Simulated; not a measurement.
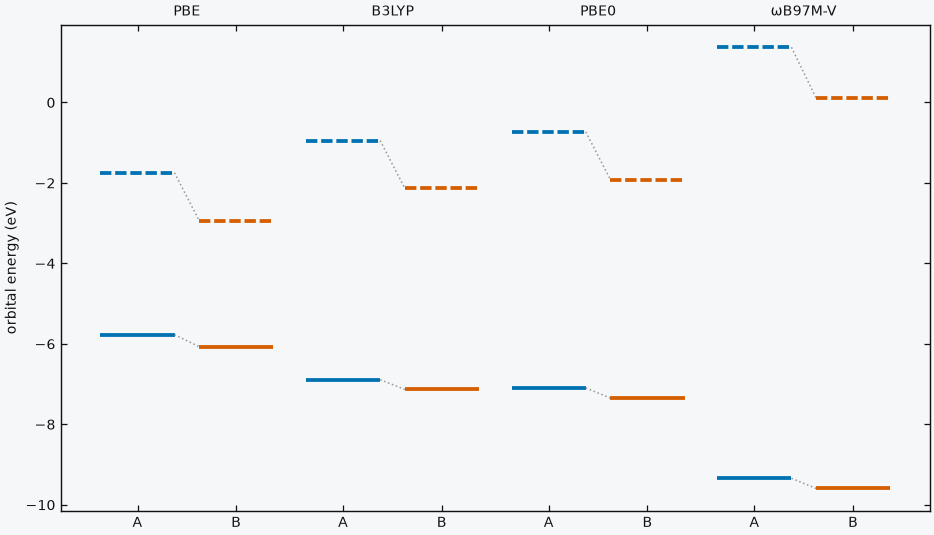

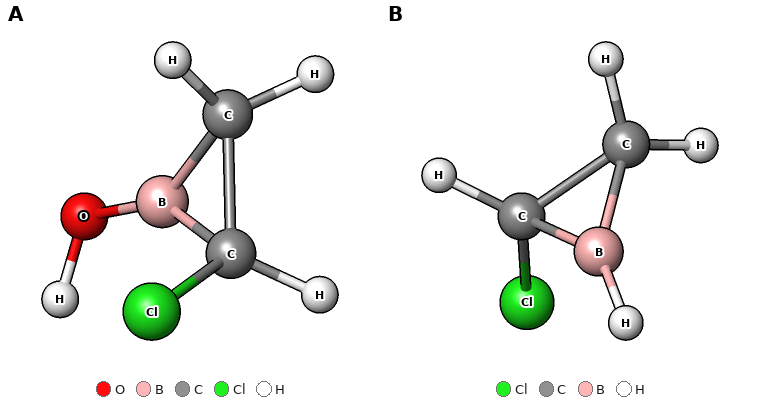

One change: A, C₂H₄BClO (SMILES OB1C[C@H]1Cl), becomes B, C₂H₄BCl (SMILES Cl[C@H]1BC1). OH on B is replaced by H. HOMO (solid) and LUMO (dashed) computed in def2-TZVPP at PBE0-D4/def2-TZVP geometries, both minima by their frequencies, gas phase. Empty levels above zero depend strongly on the basis.

What does the change do to HOMO and LUMO?

Answer. PBE: the HOMO falls by 0.30 eV, the LUMO falls by 1.19 eV, and the separation goes from 4.02 to 3.13 eV. B3LYP: the HOMO falls by 0.24 eV, the LUMO falls by 1.19 eV, and the separation goes from 5.94 to 5.00 eV. PBE0: the HOMO falls by 0.25 eV, the LUMO falls by 1.19 eV, and the separation goes from 6.36 to 5.43 eV. ωB97M-V: the HOMO falls by 0.25 eV, the LUMO falls by 1.27 eV, and the separation goes from 10.72 to 9.70 eV.

Do the functionals agree on the effect?

Answer. They agree on the direction for both levels; the HOMO shift lies between −0.30 and −0.24 eV and the LUMO shift between −1.27 and −1.19 eV, while the separations themselves differ by up to 6.7 eV between functionals.
